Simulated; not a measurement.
# Single-point calculation, with input and output: CdSiN2

System: CdSiN2 (4 atoms in the cell).
Method: DFT, PBEsol, plane waves, PAW, no spin polarisation.

The structure was built on a prototype by a generator; it need not be a known phase. The geometry comes from this level: r2SCAN. It belongs to a series of runs on one base structure; here: scf.occupations = fermi_dirac 0.001. Figures and captions count atoms from 1; the log counts them from 0 in places.

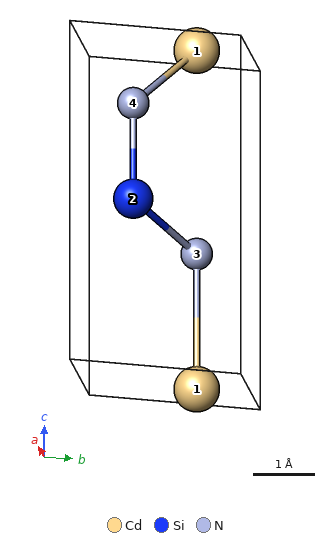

Fig. 1: The input geometry (ball-and-stick view of the cell of the calculation, seen at an oblique angle; atoms are numbered from 1 in the order of the input). An atom can appear more than once, as a periodic image.

## The input
```yaml
crystal:
  lattice:
    - [3.1173230751, 0.0, 0.0]
    - [-1.5586615375, 2.6996809749, 0.0]
    - [0.0, 0.0, 5.7445884073]
  atoms:
    - { symbol: Cd, position: [0.3333333333, 0.6666666667, 0.01073101] }
    - { symbol: Si, position: [0.6666666667, 0.3333333333, 0.5236034725] }
    - { symbol: "N", position: [0.3333333333, 0.6666666667, 0.4099277695] }
    - { symbol: "N", position: [0.6666666667, 0.3333333333, 0.805737748] }
kpoints:
  mp_grid: { grid: [6, 6, 4] }
hamiltonian:
  xc: pbesol
scf:
  occupations: { method: fermi_dirac, width: 0.001 }
  n_extra_bands: 5
output:
  forces: true
  stress: true
  eigenvalues: true
```

Hardware: 4 threads of Arm Neoverse N1, 112 GiB of memory available, shared host.

Launched with:
```bash
dft run input.yaml --threads 4 --pin off --max-ram 3686MiB --backend cpu --events-out ev --progress --plain --runs-dir out
```

## Log
```
scf.n_extra_bands = 5 over 17 filled bands (N_el = 34.0): the run solves 22 bands
Engine: dft, aarch64-unknown-linux-gnu
Pseudopotentials: kind: paw
Pseudopotential: Cd, paw, valence charge 20, recommended cutoff 420 eV (normal), Cd.paw
Pseudopotential: Si, paw, valence charge 4, recommended cutoff 420 eV (normal), Si.paw
Pseudopotential: N, paw, valence charge 5, recommended cutoff 420 eV (normal), N.paw
Functional definition: PBEsol
  exchange = pbesol_x
  correlation = pbesol_c
Crystal: 4 atoms, lattice volume = 48.345 Å³
Basis set: ecut = 420 eV, 931 PW (Γ), exchange–correlation on 48×48×80 points (8 copies of the dense FFT grid, shifted against one another)
Bands: 22, of which v1, the nominal top of the filled ones, is band 17 counted from 1 (16 counted from 0)
Symmetry: 6 space group operations
Space group: P3m1 (ITA 156), of the structure as read, at distance tolerance 3.6e-5 Å
k-points: 24 of 144 (time reversal used)
Non-local potential: Cd, projectors of the file, l = 0: 3, l = 1: 2, l = 2: 2, l = 3: 1
Non-local potential: Si, projectors of the file, l = 0: 2, l = 1: 2, l = 2: 2
Non-local potential: N, projectors of the file, l = 0: 2, l = 1: 2, l = 2: 1
PAW form: soft (Blöchl's): semilocal exchange-correlation on the pseudo side does not see the compensation charge
PAW frozen core: Cd, regenerated for the run's functional, and the local potential with it (the file was generated under x = pbe(κ = 0.804, μ = 0.2195149727645171), c = pbe(β = 0.06672455060314922))
PAW frozen core: Si, regenerated for the run's functional, and the local potential with it (the file was generated under x = pbe(κ = 0.804, μ = 0.2195149727645171), c = pbe(β = 0.06672455060314922))
PAW frozen core: N, regenerated for the run's functional, and the local potential with it (the file was generated under x = pbe(κ = 0.804, μ = 0.2195149727645171), c = pbe(β = 0.06672455060314922))
PAW one-centre angular grid: Cd, 590 points (default); XC on 64 Gauss nodes
PAW one-centre angular grid: Si, 110 points (default); XC on 64 Gauss nodes
PAW one-centre angular grid: N, 110 points (default); XC on 64 Gauss nodes
Initial density: superposition of atomic densities (neutral atoms: chi_scale 0, normalization atom), corrected by the library's trained network
Initial wavefunctions: pseudopotential atomic-orbital guess
Functional: x = pbesol(κ = 0.804, μ = 0.12345679012345678), c = pbesol(β = 0.046)
SCF iter   1: F=—  HF=-9563.325398 eV  |F-HF|=—  |Δ(HF+E_count)|=         —  Δρ=1.26e-2  dr2=7.45e-2  ethr=1.77e-3  ⟨swp⟩=6.3  Hψ=2703  notcnv=0
preconditioner: auto → Kerker (q_TF=auto, 2.573 Å⁻¹)  [metal: Δε(μ)=0.000 eV  Ē_g=12.670 eV  σ=0.001 eV  W_gap=0.02  n_scr=22 (ndim 8)  ℏωp=27.2 eV  f_vac=0.001  D(μ)=6.94/eV (n_scr^D=110)]
SCF iter   2: F=—  HF=-9563.307052 eV  |F-HF|=—  |Δ(HF+E_count)|=   1.83e-2  Δρ=3.70e-3  dr2=8.21e-3  ethr=2.19e-4  ⟨swp⟩=2.1  Hψ=901  notcnv=0  defer=23
SCF iter   3: F=—  HF=-9563.305271 eV  |F-HF|=—  |Δ(HF+E_count)|=   1.78e-3  Δρ=1.50e-3  dr2=2.49e-3  ethr=2.41e-5  ⟨swp⟩=2.9  Hψ=851  notcnv=0  defer=23
SCF iter   4: F=—  HF=-9563.304621 eV  |F-HF|=—  |Δ(HF+E_count)|=   6.50e-4  Δρ=5.28e-4  dr2=4.11e-4  ethr=7.31e-6  ⟨swp⟩=2.5  Hψ=754  notcnv=0  defer=23
SCF iter   5: F=—  HF=-9563.304502 eV  |F-HF|=—  |Δ(HF+E_count)|=   1.18e-4  Δρ=2.89e-4  dr2=1.06e-4  ethr=1.21e-6  ⟨swp⟩=2.4  Hψ=841  notcnv=0  defer=23
SCF iter   6: F=—  HF=-9563.304475 eV  |F-HF|=—  |Δ(HF+E_count)|=   2.70e-5  Δρ=1.06e-4  dr2=8.13e-6  ethr=3.11e-7  ⟨swp⟩=2.7  Hψ=727  notcnv=0  defer=23
SCF iter   7: F=—  HF=-9563.304502 eV  |F-HF|=—  |Δ(HF+E_count)|=   2.64e-5  Δρ=5.04e-5  dr2=1.64e-6  ethr=2.39e-8  ⟨swp⟩=2.0  Hψ=890  notcnv=0  defer=23
SCF iter   8: F=—  HF=-9563.304502 eV  |F-HF|=—  |Δ(HF+E_count)|=   7.35e-8  Δρ=1.98e-5  dr2=2.01e-7  ethr=4.81e-9  ⟨swp⟩=2.1  Hψ=775  notcnv=0  defer=23
SCF iter   9: F=-9563.304502 eV  HF=-9563.304502 eV  |F-HF|=2.22e-9  |Δ(HF+E_count)|=   2.52e-9  Δρ=4.68e-6  dr2=1.41e-8  ethr=2.94e-10  ⟨swp⟩=8.7  Hψ=2033  notcnv=0
SCF 1 converged in 9 iterations: F = -9563.304502 eV  dr2 = 1.41e-8
  greatest PAW one-centre occupation: 1.000 electrons in one spin orbital (limit 2), on the Cd atom at site 0 (counted from 0), in its partial waves of l = 0
SCF converged after 9 iterations
Free energy (F): -9563.304502 eV
Harris-Foulkes:  -9563.304502 eV  (|F-HF|=2.22e-9)
Internal energy: -9563.304482 eV  (E = F + TS)
E sigma→0 (E₀):  -9563.304492 eV
Entropy (-TS):   -0.000019 eV (-0.005 meV/atom)
Fermi energy:    12.037729 eV
--- Per-component energies (eV) ---
  E_band       = -369.891934
  E_kinetic    = 811.073761
  E_local      = -4200.577568  (includes V_loc(G=0)·N_el)
  E_nonlocal   = 152.301500
  E_hartree    = 1934.430073
  E_xc         = -350.530678
  E_vxc        = -421.827050  (∫ρ·V_xc dr)
  E_paw        = -4757.431544  (= ΣΔE_a)
  E_vpaw       = -579.722647  (= ΣTr[D̂ρ^β])
  E_aug_tail   = 0.000205  (compensation charges beyond the density's cutoff)
  E_ewald      = -3152.999949
  E_core_change = 0.429718  (= ΣΔE_core)
  E_smearing   = -0.000019  (= −TS)
  E_closure    = -0.000000  (closes the sum)
  Σ components = -9563.304502   (vs F -9563.304502, Δ=0.00e0)
--- Forces (eV/Å), atoms counted from 1 ---
  atom   1  Cd     0.00000000     0.00000000     0.01487528
  atom   2  Si     0.00000000     0.00000000    -0.41316099
  atom   3  N     -0.00000000    -0.00000000    -0.13012298
  atom   4  N     -0.00000000    -0.00000000     0.52847228
  max |Σ_I F_I| component: 6.36e-5 eV/Å
--- Stress (GPa, compression-positive) ---
       -1.207622      -0.000000      -0.000000
       -0.000000      -1.207622       0.000000
       -0.000000       0.000000       0.090606
  P = ⅓ Tr σ = -0.7749 GPa (-7.749 kbar)
--- Band table (eV; the first three rows and the last of 24) ---
  k-point 0: bands = ["-89.8262", "-50.9453", "-50.9453", "-50.8938", "-6.0448", "-2.8323", "2.9372", "3.5021", "3.5021", "4.1348", "4.2120", "4.2120", "7.9505", "7.9505", "9.2649", "11.6921", "12.0377", "12.0377", "14.6495", "18.3723", "18.3723", "18.4801"]
  k-point 1: bands = ["-89.8262", "-50.9453", "-50.9453", "-50.8938", "-5.9974", "-2.9623", "2.7563", "3.5014", "3.5014", "4.2047", "4.2047", "4.8746", "7.9851", "7.9851", "8.2355", "11.9897", "11.9897", "12.5142", "14.5108", "18.3140", "18.4087", "18.4087"]
  k-point 2: bands = ["-89.8262", "-50.9453", "-50.9453", "-50.8938", "-5.9470", "-3.0915", "2.6540", "3.5007", "3.5007", "4.1976", "4.1976", "6.0821", "6.8576", "8.0207", "8.0207", "11.9418", "11.9418", "13.2109", "14.3417", "18.0573", "18.4445", "18.4445"]
  k-point 23: bands = ["-89.8239", "-50.9680", "-50.9669", "-50.8898", "-3.7103", "-2.5181", "2.6283", "3.0914", "3.7844", "3.9569", "4.0904", "4.4619", "4.8378", "7.1836", "8.9886", "9.1407", "9.7327", "16.2319", "16.2896", "16.7943", "18.0320", "18.3704"]
```

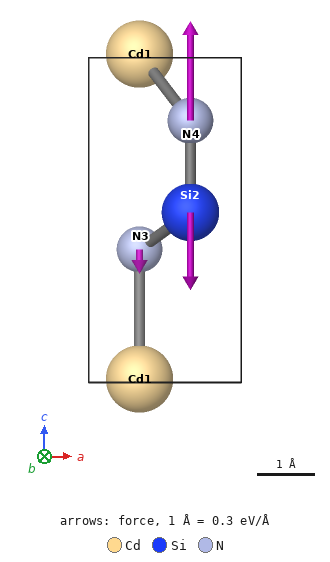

Fig. 2: Forces on the atoms as pink arrows (ball-and-stick view of the cell of the calculation, along the b axis; atoms are numbered from 1 in the order of the input); the smallest are left out. The largest act on N4 (0.53 eV/Å); Si2 (0.41 eV/Å). The geometry is not a stationary point of this energy.

## Summary

```json
{"quantity": "outcome", "value": "converged"}
{"quantity": "space group (tolerance 0.01 Å)", "value": "P3m1 (156)"}
{"quantity": "electrons treated", "value": "34"}
{"quantity": "free energy", "value": "−9563.3045 eV"}
{"quantity": "Fermi energy", "value": "12.038 eV"}
{"quantity": "band gap", "value": "none (metallic)"}
{"quantity": "pressure", "value": "−0.77 GPa"}
{"quantity": "largest force (length of the vector)", "value": "0.528 eV/Å"}
{"quantity": "wall time", "value": "1.5 s (CPU time 5 s)"}
{"quantity": "peak memory", "value": "0.34 GiB"}
```

## Notes

Settings chosen away from the usual ones: scf.occupations = fermi_dirac 0.001.
